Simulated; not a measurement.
# CH2S: levels of theory

The task, for CH2S: compare levels of theory.

Computed with an electronic-structure code (Hartree-Fock, Gaussian basis 6-31g*, and further levels as typed in the inputs, unless a step's input says otherwise).

**1. The system as given**

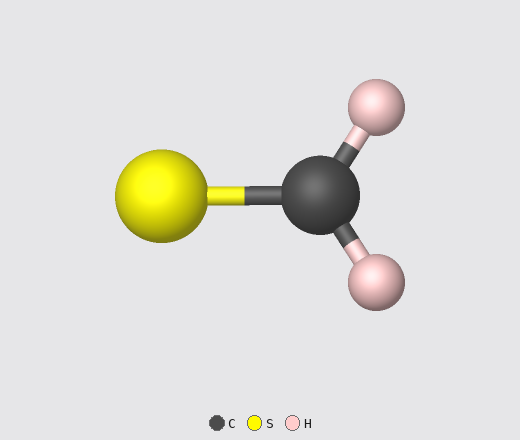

The starting structure, seen face on (carbon dark grey, sulfur yellow, hydrogen pink).

Coordinates:

```xyz
4

C    -0.1155    0.0152    0.1240
S     1.4667   -0.1928   -0.3688
H    -0.5606    1.0116    0.2780
H    -0.7905   -0.8339    0.3190
```

**2. Relaxing the atoms: CH2S**

Input file input.yaml:

```yaml
relax:
  f_tol: 0.001
  max_steps: 200
crystal:
  periodic: [false, false, false]
  atoms:
    - { symbol: C, position_ang: [-0.1155, 0.01519, 0.12404] }
    - { symbol: S, position_ang: [1.46667, -0.19285, -0.36875] }
    - { symbol: H, position_ang: [-0.56064, 1.01159, 0.27796] }
    - { symbol: H, position_ang: [-0.79053, -0.83393, 0.319] }
basis:
  gaussian: { orbitals: "6-31g*" }
hamiltonian:
  xc: hf
```

Run with:

```sh
dft run input.yaml --threads 4 --pin off --max-ram 16384MiB --backend cpu --events-out ev --progress --plain --runs-dir out
```

Output, cut to the lines that bear on the results:

```text
Warning: RAYON_NUM_THREADS=4 ignored (pool sized by the plan → 4); use --threads N
[...]
Functional definition: HF
[...]
403 factors; integrals over basis functions are off by at most 4.6e-4 eV
[...]
mean field -11877.80178108 eV, -436.5011643916 hartree, gradient 1.9e-5 eV, S^2 0.000000; 0 other end points of the search recorded, 0 dependent functions left out
[...]
reference -11877.80178108 eV, -436.5011643916 hartree; 12, 12 occupied and 26, 26 virtual orbitals, 403 factors
relax step   1: F+E_penalty+E_count = -11877.80178108 eV  Δ(F+E_penalty+E_count) = +0.000e0 eV  max|allowed force component| = 2.954e0 eV/Å  Δτ_max = 0.0000 Å  (29 SCF iters, accepted)
[...]
relax step   7: F+E_penalty+E_count = -11877.94579734 eV  Δ(F+E_penalty+E_count) = -3.594e-7 eV  max|allowed force component| = 2.500e-3 eV/Å  Δτ_max = 0.0001 Å  (16 SCF iters, accepted)
[...]
relax step   8: F+E_penalty+E_count = -11877.94579763 eV  Δ(F+E_penalty+E_count) = -2.822e-7 eV  max|allowed force component| = 4.753e-5 eV/Å  Δτ_max = 0.0001 Å  (17 SCF iters, accepted)
403 factors; integrals over basis functions are off by at most 4.3e-4 eV
mean field -11877.94579763 eV, -436.5064569019 hartree, gradient 1.4e-5 eV, S^2 0.000000; 1 other end points of the search recorded, 0 dependent functions left out
[...]
reference -11877.94579763 eV, -436.5064569019 hartree; 12, 12 occupied and 26, 26 virtual orbitals, 403 factors
Total energy: -11877.94579763 eV, -436.5064569019 hartree
Atom 0 at    -0.105889     0.013923     0.121039 Å, force     0.000048    -0.000005    -0.000015 eV/Å
Atom 1 at     1.407269    -0.185040    -0.350197 Å, force    -0.000027     0.000004     0.000008 eV/Å
Atom 2 at    -0.537990     0.990321     0.270585 Å, force    -0.000006     0.000031     0.000002 eV/Å
Atom 3 at    -0.763391    -0.819205     0.310823 Å, force    -0.000015    -0.000029     0.000004 eV/Å
Dipole moment:    -0.440266     0.057890     0.137110 e Å
```

Wall time 0.61 s (4 threads of AMD EPYC 9R45 (Zen 5), shared host); peak memory 0.11 GiB.

Relaxation path:

```csv
step,E - E(step 1) (eV),largest force component (eV/Å)
1,0.0000,2.9541
2,-0.1252,1.2220
3,-0.1303,0.7417
4,0.1580,2.7862
5,-0.1440,0.0232
6,-0.1440,0.0038
7,-0.1440,0.0025
8,-0.1440,0.0000
```

Step 1 is the start. Step 4 was tried and not accepted.

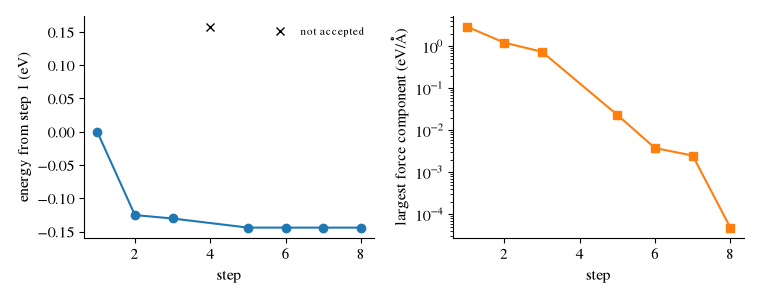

Energy and largest force along the relaxation.

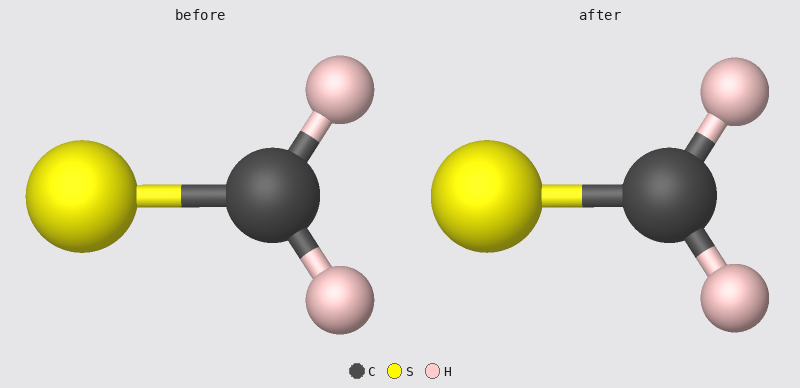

The structure before (left) and after (right) the relaxation, drawn at the same scale.

Before: Bond lengths: C1–S2 1.670 Å, C1–H3 1.102 Å, C1–H4 1.102 Å. Angles: S2–C1–H3 122.4°, S2–C1–H4 122.4°, H3–C1–H4 115.1°.

After: Bond lengths: C1–S2 1.597 Å, C1–H3 1.078 Å, C1–H4 1.078 Å. Angles: S2–C1–H3 122.2°, S2–C1–H4 122.2°, H3–C1–H4 115.5°.

**3. Relaxing the atoms: Hartree-Fock, Gaussian basis cc-pV(T+d)Z**

input.yaml, as its differences from that of step 2:

```diff
@@ -11,4 +11,6 @@
 basis:
-  gaussian: { orbitals: "6-31g*" }
+  gaussian: { orbitals: "cc-pV(T+d)Z.json" }
 hamiltonian:
   xc: hf
+output:
+  orbitals: {}
```

Run with:

```sh
dft run input.yaml --threads 4 --pin off --max-ram 16384MiB --backend cpu --events-out ev --progress --plain --runs-dir out
```

Output, cut to the lines that bear on the results:

```text
Warning: RAYON_NUM_THREADS=4 ignored (pool sized by the plan → 4); use --threads N
[...]
Functional definition: HF
[...]
736 factors; their error is unknown
[...]
mean field -11879.21248455 eV, -436.5530067878 hartree, gradient 1.6e-5 eV, S^2 0.000000; 0 other end points of the search recorded, 0 dependent functions left out
[...]
reference -11879.21248455 eV, -436.5530067878 hartree; 12, 12 occupied and 85, 85 virtual orbitals, 736 factors
relax step   1: F+E_penalty+E_count = -11879.21248455 eV  Δ(F+E_penalty+E_count) = +0.000e0 eV  max|allowed force component| = 3.189e0 eV/Å  Δτ_max = 0.0000 Å  (35 SCF iters, accepted)
[...]
relax step   6: F+E_penalty+E_count = -11879.38181824 eV  Δ(F+E_penalty+E_count) = -1.919e-6 eV  max|allowed force component| = 7.245e-3 eV/Å  Δτ_max = 0.0002 Å  (33 SCF iters, accepted)
[...]
relax step   7: F+E_penalty+E_count = -11879.38181869 eV  Δ(F+E_penalty+E_count) = -4.487e-7 eV  max|allowed force component| = 1.187e-4 eV/Å  Δτ_max = 0.0001 Å  (33 SCF iters, accepted)
736 factors; their error is unknown
[...]
mean field -11879.38181869 eV, -436.5592297026 hartree, gradient 1.5e-5 eV, S^2 0.000000; 1 other end points of the search recorded, 0 dependent functions left out
[...]
reference -11879.38181869 eV, -436.5592297026 hartree; 12, 12 occupied and 85, 85 virtual orbitals, 736 factors
Total energy: -11879.38181869 eV, -436.5592297026 hartree
Atom 0 at    -0.105021     0.013807     0.120681 Å, force    -0.000119     0.000015     0.000009 eV/Å
Atom 1 at     1.401122    -0.184205    -0.347094 Å, force     0.000082    -0.000011    -0.000018 eV/Å
Atom 2 at    -0.535302     0.990350     0.269204 Å, force     0.000018    -0.000008     0.000004 eV/Å
Atom 3 at    -0.760799    -0.819952     0.309459 Å, force     0.000019     0.000003     0.000004 eV/Å
Dipole moment:    -0.407292     0.053547     0.126495 e Å
```

It took 0.98 s on 4 threads of AMD EPYC 9R45 (Zen 5), shared host; peak memory 0.16 GiB.

Step by step:

| step | energy from step 1 (eV) | largest force component (eV/Å) |
| --- | --- | --- |
| 1 | 0.0000 | 3.1889 |
| 2 | -0.1446 | 1.3854 |
| 3 | 0.0439 | 2.2949 |
| 4 | -0.1693 | 0.0712 |
| 5 | -0.1693 | 0.0088 |
| 6 | -0.1693 | 0.0072 |
| 7 | -0.1693 | 0.0001 |

Step 1 is the start. Step 3 was tried and not accepted.

Before: Bond lengths: C1–S2 1.670 Å, C1–H3 1.102 Å, C1–H4 1.102 Å. Angles: S2–C1–H3 122.4°, S2–C1–H4 122.4°, H3–C1–H4 115.1°.

After: Bond lengths: C1–S2 1.589 Å, C1–H3 1.077 Å, C1–H4 1.077 Å. Angles: S2–C1–H3 122.1°, S2–C1–H4 122.1°, H3–C1–H4 115.7°.

**4. Relaxing the atoms: LDA, Gaussian basis cc-pV(T+d)Z**

input.yaml, as its differences from that of step 3:

```diff
@@ -13,4 +13,2 @@
 hamiltonian:
-  xc: hf
-output:
-  orbitals: {}
+  xc: lda
```

Run with:

```sh
dft run input.yaml --threads 4 --pin off --max-ram 16384MiB --backend cpu --events-out ev --progress --plain --runs-dir out
```

Output, cut to the lines that bear on the results:

```text
Warning: RAYON_NUM_THREADS=4 ignored (pool sized by the plan → 4); use --threads N
[...]
Functional definition: SPW92
[...]
580 factors; their error is unknown
[...]
mean field -11857.14422219 eV, -435.7420131043 hartree, gradient 6.4e-5 eV, S^2 0.000000; 0 other end points of the search recorded, 0 dependent functions left out
[...]
reference -11857.14424598 eV, -435.7420139787 hartree; 12, 12 occupied and 85, 85 virtual orbitals, 580 factors
relax step   1: F+E_penalty+E_count = -11857.14422219 eV  Δ(F+E_penalty+E_count) = +0.000e0 eV  max|allowed force component| = 2.388e0 eV/Å  Δτ_max = 0.0000 Å  (25 SCF iters, accepted)
[...]
relax step   7: F+E_penalty+E_count = -11857.23786629 eV  Δ(F+E_penalty+E_count) = -4.397e-6 eV  max|allowed force component| = 4.174e-3 eV/Å  Δτ_max = 0.0006 Å  (19 SCF iters, accepted)
[...]
relax step   8: F+E_penalty+E_count = -11857.23786659 eV  Δ(F+E_penalty+E_count) = -3.048e-7 eV  max|allowed force component| = 5.783e-5 eV/Å  Δτ_max = 0.0001 Å  (18 SCF iters, accepted)
580 factors; their error is unknown
[...]
mean field -11857.23786659 eV, -435.7454544729 hartree, gradient 1.9e-5 eV, S^2 0.000000; 1 other end points of the search recorded, 0 dependent functions left out
[...]
reference -11857.23789065 eV, -435.7454553570 hartree; 12, 12 occupied and 85, 85 virtual orbitals, 580 factors
Total energy: -11857.23789065 eV, -435.7454553570 hartree
Atom 0 at    -0.101836     0.013386     0.119569 Å, force    -0.000007     0.000021    -0.000005 eV/Å
Atom 1 at     1.415716    -0.186087    -0.349934 Å, force    -0.000005     0.000003     0.000004 eV/Å
Atom 2 at    -0.541697     1.011524     0.270734 Å, force     0.000008    -0.000058    -0.000001 eV/Å
Atom 3 at    -0.772182    -0.838822     0.311881 Å, force     0.000004     0.000035     0.000002 eV/Å
Dipole moment:    -0.319489     0.041995     0.098844 e Å
```

Run time: 1.2 s. Hardware: 4 threads of AMD EPYC 9R45 (Zen 5), shared host; peak memory 0.15 GiB.

Step by step:

| step | energy from step 1 (eV) | largest force component (eV/Å) |
| --- | --- | --- |
| 1 | 0.0000 | 2.3884 |
| 2 | -0.0726 | 1.2011 |
| 3 | -0.0226 | 1.1132 |
| 4 | -0.0805 | 0.9300 |
| 5 | -0.0842 | 0.4123 |
| 6 | -0.0936 | 0.0086 |
| 7 | -0.0936 | 0.0042 |
| 8 | -0.0936 | 0.0001 |

Step 1 is the start. Step 3 was tried and not accepted.

Before: Bond lengths: C1–S2 1.670 Å, C1–H3 1.102 Å, C1–H4 1.102 Å. Angles: S2–C1–H3 122.4°, S2–C1–H4 122.4°, H3–C1–H4 115.1°.

After: Bond lengths: C1–S2 1.601 Å, C1–H3 1.101 Å, C1–H4 1.101 Å. Angles: S2–C1–H3 122.1°, S2–C1–H4 122.1°, H3–C1–H4 115.7°.

**5. Relaxing the atoms: PBE, Gaussian basis cc-pV(T+d)Z**

input.yaml, as its differences from that of step 4:

```diff
@@ -13,2 +13,4 @@
 hamiltonian:
-  xc: lda
+  xc: pbe
+output:
+  orbitals: {}
```

Run with:

```sh
dft run input.yaml --threads 4 --pin off --max-ram 16384MiB --backend cpu --events-out ev --progress --plain --runs-dir out
```

Output, cut to the lines that bear on the results:

```text
Warning: RAYON_NUM_THREADS=4 ignored (pool sized by the plan → 4); use --threads N
[...]
Functional definition: PBE
[...]
580 factors; their error is unknown
[...]
mean field -11898.63547899 eV, -437.2667886679 hartree, gradient 6.1e-5 eV, S^2 0.000000; 0 other end points of the search recorded, 0 dependent functions left out
[...]
reference -11898.63550461 eV, -437.2667896094 hartree; 12, 12 occupied and 85, 85 virtual orbitals, 580 factors
relax step   1: F+E_penalty+E_count = -11898.63547899 eV  Δ(F+E_penalty+E_count) = +0.000e0 eV  max|allowed force component| = 1.916e0 eV/Å  Δτ_max = 0.0000 Å  (25 SCF iters, accepted)
[...]
relax step   7: F+E_penalty+E_count = -11898.69630986 eV  Δ(F+E_penalty+E_count) = -1.994e-7 eV  max|allowed force component| = 2.401e-3 eV/Å  Δτ_max = 0.0001 Å  (18 SCF iters, accepted)
[...]
relax step   8: F+E_penalty+E_count = -11898.69630993 eV  Δ(F+E_penalty+E_count) = -6.270e-8 eV  max|allowed force component| = 2.942e-5 eV/Å  Δτ_max = 0.0000 Å  (17 SCF iters, accepted)
580 factors; their error is unknown
[...]
mean field -11898.69630993 eV, -437.2690241638 hartree, gradient 2.0e-5 eV, S^2 0.000000; 1 other end points of the search recorded, 0 dependent functions left out
[...]
reference -11898.69633573 eV, -437.2690251121 hartree; 12, 12 occupied and 85, 85 virtual orbitals, 580 factors
Total energy: -11898.69633573 eV, -437.2690251121 hartree
Atom 0 at    -0.105107     0.013818     0.120704 Å, force     0.000029    -0.000001    -0.000009 eV/Å
Atom 1 at     1.424382    -0.187262    -0.354286 Å, force    -0.000015     0.000002     0.000005 eV/Å
Atom 2 at    -0.544859     1.008169     0.272426 Å, force    -0.000006     0.000003     0.000002 eV/Å
Atom 3 at    -0.774416    -0.834724     0.313407 Å, force    -0.000008    -0.000005     0.000002 eV/Å
Dipole moment:    -0.323293     0.042503     0.100400 e Å
```

Wall time 1.5 s (4 threads of AMD EPYC 9R45 (Zen 5), shared host); peak memory 0.15 GiB.

The steps of the relaxation:

```
step  energy from step 1 (eV)  largest force component (eV/Å)
   1                   0.0000                          1.9156
   2                  -0.0471                          0.9556
   3                   0.0178                          1.1910
   4                  -0.0600                          0.2091
   5                  -0.0608                          0.0171
   6                  -0.0608                          0.0027
   7                  -0.0608                          0.0024
   8                  -0.0608                          0.0000
```

Step 1 is the start. Step 3 was tried and not accepted.

Before: Bond lengths: C1–S2 1.670 Å, C1–H3 1.102 Å, C1–H4 1.102 Å. Angles: S2–C1–H3 122.4°, S2–C1–H4 122.4°, H3–C1–H4 115.1°.

After: Bond lengths: C1–S2 1.614 Å, C1–H3 1.098 Å, C1–H4 1.098 Å. Angles: S2–C1–H3 122.2°, S2–C1–H4 122.2°, H3–C1–H4 115.6°.

**6. Relaxing the atoms: r2SCAN, Gaussian basis cc-pV(T+d)Z**

input.yaml, as its differences from that of step 5:

```diff
@@ -13,4 +13,2 @@
 hamiltonian:
-  xc: pbe
-output:
-  orbitals: {}
+  xc: r2scan
```

Run with:

```sh
dft run input.yaml --threads 4 --pin off --max-ram 16384MiB --backend cpu --events-out ev --progress --plain --runs-dir out
```

Output, cut to the lines that bear on the results:

```text
Warning: RAYON_NUM_THREADS=4 ignored (pool sized by the plan → 4); use --threads N
[...]
Functional definition: r2SCAN
[...]
580 factors; their error is unknown
[...]
mean field -11903.23280040 eV, -437.4357371137 hartree, gradient 2.0e-5 eV, S^2 0.000000; 0 other end points of the search recorded, 0 dependent functions left out
[...]
reference -11903.23280785 eV, -437.4357373875 hartree; 12, 12 occupied and 85, 85 virtual orbitals, 580 factors
relax step   1: F+E_penalty+E_count = -11903.23280040 eV  Δ(F+E_penalty+E_count) = +0.000e0 eV  max|allowed force component| = 2.300e0 eV/Å  Δτ_max = 0.0000 Å  (27 SCF iters, accepted)
[...]
relax step   6: F+E_penalty+E_count = -11903.32176223 eV  Δ(F+E_penalty+E_count) = +2.145e-6 eV  max|allowed force component| = 8.220e-3 eV/Å  Δτ_max = 0.0005 Å  (20 SCF iters, rejected (line search))
[...]
relax step   7: F+E_penalty+E_count = -11903.32176521 eV  Δ(F+E_penalty+E_count) = -8.326e-7 eV  max|allowed force component| = 9.305e-5 eV/Å  Δτ_max = 0.0001 Å  (19 SCF iters, accepted)
580 factors; their error is unknown
[...]
mean field -11903.32176521 eV, -437.4390065100 hartree, gradient 2.6e-5 eV, S^2 0.000000; 1 other end points of the search recorded, 0 dependent functions left out
[...]
reference -11903.32177263 eV, -437.4390067827 hartree; 12, 12 occupied and 85, 85 virtual orbitals, 580 factors
Total energy: -11903.32177263 eV, -437.4390067827 hartree
Atom 0 at    -0.104734     0.013771     0.120686 Å, force     0.000093    -0.000013     0.000084 eV/Å
Atom 1 at     1.415934    -0.186184    -0.353094 Å, force     0.000015    -0.000003    -0.000034 eV/Å
Atom 2 at    -0.541609     1.001333     0.271979 Å, force    -0.000056    -0.000003    -0.000024 eV/Å
Atom 3 at    -0.769592    -0.828921     0.312678 Å, force    -0.000051     0.000019    -0.000025 eV/Å
Dipole moment:    -0.347129     0.045645     0.108156 e Å
```

Wall time 2 s (4 threads of AMD EPYC 9R45 (Zen 5), shared host); peak memory 0.16 GiB.

Relaxation path:

| step | E - E(step 1) (eV) | largest force component (eV/Å) |
| --- | --- | --- |
| 1 | 0.0000 | 2.2996 |
| 2 | -0.0709 | 1.1157 |
| 3 | -0.0791 | 0.6881 |
| 4 | -0.0206 | 1.1579 |
| 5 | -0.0890 | 0.0044 |
| 6 | -0.0890 | 0.0082 |
| 7 | -0.0890 | 0.0001 |

Step 1 is the start. Steps 4, 6 were tried and not accepted.

Before: Bond lengths: C1–S2 1.670 Å, C1–H3 1.102 Å, C1–H4 1.102 Å. Angles: S2–C1–H3 122.4°, S2–C1–H4 122.4°, H3–C1–H4 115.1°.

After: Bond lengths: C1–S2 1.605 Å, C1–H3 1.090 Å, C1–H4 1.090 Å. Angles: S2–C1–H3 122.2°, S2–C1–H4 122.2°, H3–C1–H4 115.5°.

**7. Relaxing the atoms: B3LYP, Gaussian basis cc-pV(T+d)Z**

input.yaml, as its differences from that of step 6:

```diff
@@ -13,2 +13,4 @@
 hamiltonian:
-  xc: r2scan
+  xc: { name: B3LYP }
+output:
+  orbitals: {}
```

Run with:

```sh
dft run input.yaml --threads 4 --pin off --max-ram 16384MiB --backend cpu --events-out ev --progress --plain --runs-dir out
```

Output, cut to the lines that bear on the results:

```text
Warning: RAYON_NUM_THREADS=4 ignored (pool sized by the plan → 4); use --threads N
[...]
Functional definition: B3LYP
[...]
585 factors; their error is unknown
[...]
mean field -11905.32400660 eV, -437.5125875240 hartree, gradient 1.5e-5 eV, S^2 0.000000; 0 other end points of the search recorded, 0 dependent functions left out
[...]
reference -11905.32418666 eV, -437.5125941413 hartree; 12, 12 occupied and 85, 85 virtual orbitals, 585 factors
relax step   1: F+E_penalty+E_count = -11905.32400660 eV  Δ(F+E_penalty+E_count) = +0.000e0 eV  max|allowed force component| = 2.246e0 eV/Å  Δτ_max = 0.0000 Å  (25 SCF iters, accepted)
[...]
relax step   6: F+E_penalty+E_count = -11905.41217659 eV  Δ(F+E_penalty+E_count) = -4.915e-6 eV  max|allowed force component| = 1.261e-3 eV/Å  Δτ_max = 0.0003 Å  (19 SCF iters, accepted)
[...]
relax step   7: F+E_penalty+E_count = -11905.41217665 eV  Δ(F+E_penalty+E_count) = -5.258e-8 eV  max|allowed force component| = 2.965e-4 eV/Å  Δτ_max = 0.0000 Å  (17 SCF iters, accepted)
585 factors; their error is unknown
[...]
mean field -11905.41217665 eV, -437.5158277136 hartree, gradient 6.6e-6 eV, S^2 0.000000; 1 other end points of the search recorded, 0 dependent functions left out
[...]
reference -11905.41235689 eV, -437.5158343375 hartree; 12, 12 occupied and 85, 85 virtual orbitals, 585 factors
Total energy: -11905.41235689 eV, -437.5158343375 hartree
Atom 0 at    -0.105655     0.013891     0.120885 Å, force     0.000295    -0.000036    -0.000097 eV/Å
Atom 1 at     1.416231    -0.186194    -0.351895 Å, force    -0.000081     0.000010     0.000027 eV/Å
Atom 2 at    -0.541564     0.999136     0.271328 Å, force    -0.000072     0.000297     0.000029 eV/Å
Atom 3 at    -0.769013    -0.826833     0.311932 Å, force    -0.000142    -0.000270     0.000042 eV/Å
Dipole moment:    -0.336138     0.044193     0.104423 e Å
```

Wall time 1.5 s (4 threads of AMD EPYC 9R45 (Zen 5), shared host); peak memory 0.15 GiB.

Step by step:

```
step  energy from step 1 (eV)  largest force component (eV/Å)
   1                   0.0000                          2.2456
   2                  -0.0701                          1.1035
   3                   0.0148                          1.4199
   4                  -0.0881                          0.0782
   5                  -0.0882                          0.0122
   6                  -0.0882                          0.0013
   7                  -0.0882                          0.0003
```

Step 1 is the start. Step 3 was tried and not accepted.

Before: Bond lengths: C1–S2 1.670 Å, C1–H3 1.102 Å, C1–H4 1.102 Å. Angles: S2–C1–H3 122.4°, S2–C1–H4 122.4°, H3–C1–H4 115.1°.

After: Bond lengths: C1–S2 1.606 Å, C1–H3 1.088 Å, C1–H4 1.088 Å. Angles: S2–C1–H3 122.2°, S2–C1–H4 122.2°, H3–C1–H4 115.6°.

**8. Relaxing the atoms: PBE0, Gaussian basis cc-pV(T+d)Z**

input.yaml, as its differences from that of step 7:

```diff
@@ -13,3 +13,3 @@
 hamiltonian:
-  xc: { name: B3LYP }
+  xc: pbe0
 output:
```

Run with:

```sh
dft run input.yaml --threads 4 --pin off --max-ram 16384MiB --backend cpu --events-out ev --progress --plain --runs-dir out
```

Output, cut to the lines that bear on the results:

```text
Warning: RAYON_NUM_THREADS=4 ignored (pool sized by the plan → 4); use --threads N
[...]
Functional definition: PBE0
[...]
606 factors; their error is unknown
[...]
mean field -11899.52083477 eV, -437.2993248929 hartree, gradient 3.8e-5 eV, S^2 0.000000; 0 other end points of the search recorded, 0 dependent functions left out
[...]
reference -11899.52085354 eV, -437.2993255828 hartree; 12, 12 occupied and 85, 85 virtual orbitals, 606 factors
relax step   1: F+E_penalty+E_count = -11899.52083477 eV  Δ(F+E_penalty+E_count) = +0.000e0 eV  max|allowed force component| = 2.569e0 eV/Å  Δτ_max = 0.0000 Å  (24 SCF iters, accepted)
[...]
relax step   7: F+E_penalty+E_count = -11899.62895323 eV  Δ(F+E_penalty+E_count) = -5.264e-7 eV  max|allowed force component| = 2.453e-3 eV/Å  Δτ_max = 0.0001 Å  (18 SCF iters, accepted)
[...]
relax step   8: F+E_penalty+E_count = -11899.62895329 eV  Δ(F+E_penalty+E_count) = -5.916e-8 eV  max|allowed force component| = 1.406e-5 eV/Å  Δτ_max = 0.0000 Å  (17 SCF iters, accepted)
606 factors; their error is unknown
[...]
mean field -11899.62895329 eV, -437.3032981752 hartree, gradient 2.0e-5 eV, S^2 0.000000; 1 other end points of the search recorded, 0 dependent functions left out
[...]
reference -11899.62897208 eV, -437.3032988657 hartree; 12, 12 occupied and 85, 85 virtual orbitals, 606 factors
Total energy: -11899.62897208 eV, -437.3032988657 hartree
Atom 0 at    -0.104236     0.013704     0.120429 Å, force     0.000014    -0.000004    -0.000002 eV/Å
Atom 1 at     1.411603    -0.185581    -0.350258 Å, force    -0.000005     0.000001     0.000001 eV/Å
Atom 2 at    -0.539668     1.001256     0.270685 Å, force    -0.000006    -0.000003     0.000001 eV/Å
Atom 3 at    -0.767699    -0.829378     0.311393 Å, force    -0.000003     0.000006     0.000000 eV/Å
Dipole moment:    -0.342288     0.045000     0.106285 e Å
```

It took 1.5 s on 4 threads of AMD EPYC 9R45 (Zen 5), shared host; peak memory 0.16 GiB.

Relaxation path:

```
step  energy from step 1 (eV)  largest force component (eV/Å)
   1                   0.0000                          2.5693
   2                  -0.0874                          1.2180
   3                  -0.0081                          1.4026
   4                  -0.1059                          0.2088
   5                  -0.1081                          0.0262
   6                  -0.1081                          0.0055
   7                  -0.1081                          0.0025
   8                  -0.1081                          0.0000
```

Step 1 is the start. Step 3 was tried and not accepted.

Before: Bond lengths: C1–S2 1.670 Å, C1–H3 1.102 Å, C1–H4 1.102 Å. Angles: S2–C1–H3 122.4°, S2–C1–H4 122.4°, H3–C1–H4 115.1°.

After: Bond lengths: C1–S2 1.600 Å, C1–H3 1.090 Å, C1–H4 1.090 Å. Angles: S2–C1–H3 122.1°, S2–C1–H4 122.1°, H3–C1–H4 115.7°.

(Part 1 of 2 ends here.)
